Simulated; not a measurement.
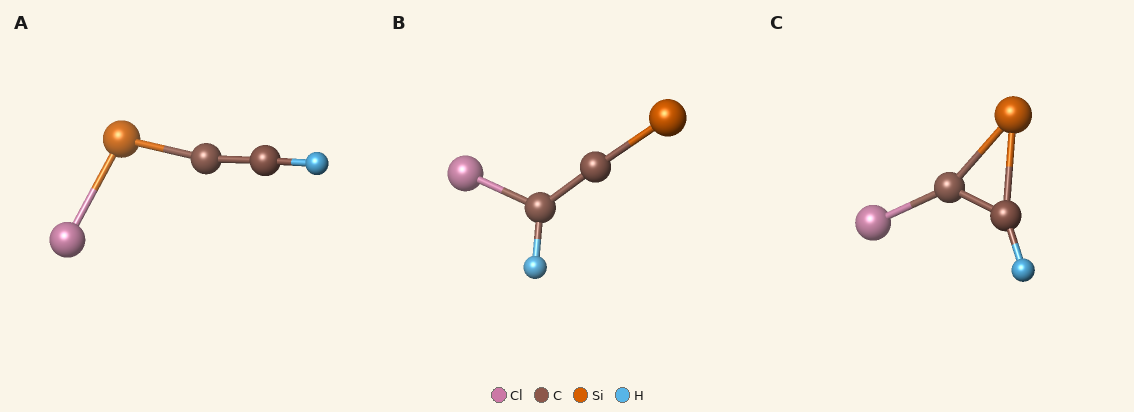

3 stationary structures of one formula. Geometries: PBE0-D4/def2-TZVP. Electronic energies: B3LYP-D4/def2-TZVPP, without zero-point energy. No frequency run is at hand to confirm each as a minimum.

> Which is lowest in energy, and by how much?

A is lowest (Cs); C lies 20.6 kcal/mol above it (Cs), B lies 35.9 kcal/mol above it (Cs).

Time and hardware: 3 timed runs behind this (B3LYP-D4/def2-TZVPP; inputs of 5 atoms) needed 2.1 s of wall time each, on 2 threads of Arm Neoverse V2. The hosts were shared, so the times are rough. The program was a development build.
